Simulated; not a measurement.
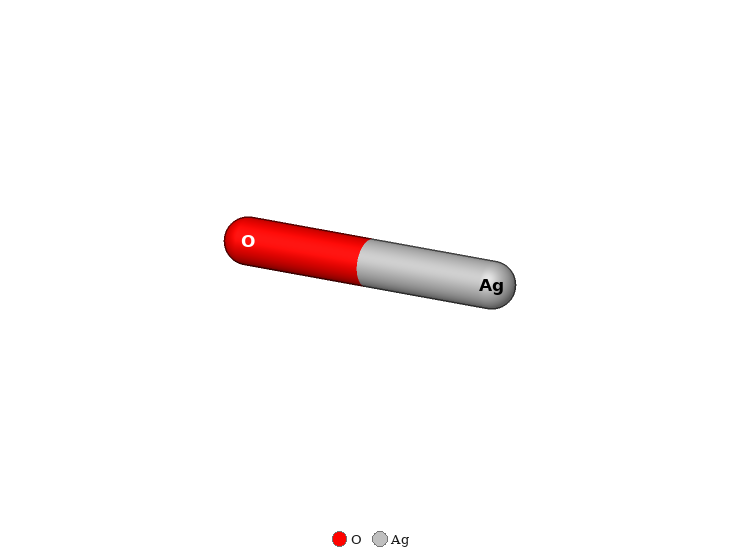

The structure as it stands in the input.

Input file:

```yaml
crystal:
  periodic: [false, false, false]
  atoms:
    - {symbol: O, position_ang: [0.852095, -0.283558, 0.436929]}
    - {symbol: Ag, position_ang: [-0.852095, 0.283558, -0.436929]}
basis:
  gaussian: {orbitals: def2-SVP}
magnetization: {spin_polarized: true, initial_magnetization: 1}
hamiltonian: {xc: {name: BLYP}, dispersion: d4}
md: {timestep: 0.5 fs, n_steps: 20, ensemble: nvt_nose_hoover, temperature: 1500, initial_velocities: maxwell_boltzmann, seed: 467}
```

It was started with:

```sh
dft run in.yaml --threads 2 --pin off --events-out ev --progress --plain --max-ram 32768MiB --backend cpu
```

Output (its end):

```
mean field -6040.22582840 eV, -221.9742049815 hartree, gradient 4.6e-5 eV, S^2 0.766946; 15 other end points of the search recorded, 0 dependent functions left out
the calculation of the forces begins
reference -6040.22607811 eV, -221.9742141584 hartree; 14, 13 occupied and 31, 32 virtual orbitals, 425 factors
md step    20: t =    10.00 fs  T =   571.1 K  F+E_penalty+E_count = -6040.27557428 eV  E_kin = 0.024606 eV  conserved = -6040.25100395 eV  (351 SCF iters)
Total energy: -6040.27582399 eV, -221.9760422857 hartree
Atom 0 at     0.790005    -0.262896     0.405091 Å, force     0.952780    -0.317064     0.488557 eV/Å
Atom 1 at    -0.842886     0.280493    -0.432207 Å, force    -0.952780     0.317064    -0.488557 eV/Å
Dipole moment:    -0.640874     0.213268    -0.328621 e Å
```

The run converged.

The calculation behind this (2 atoms in its input) needed 25 s (wall time) on 2 threads of AMD EPYC 7R13. The host was shared, and the program was a development build.
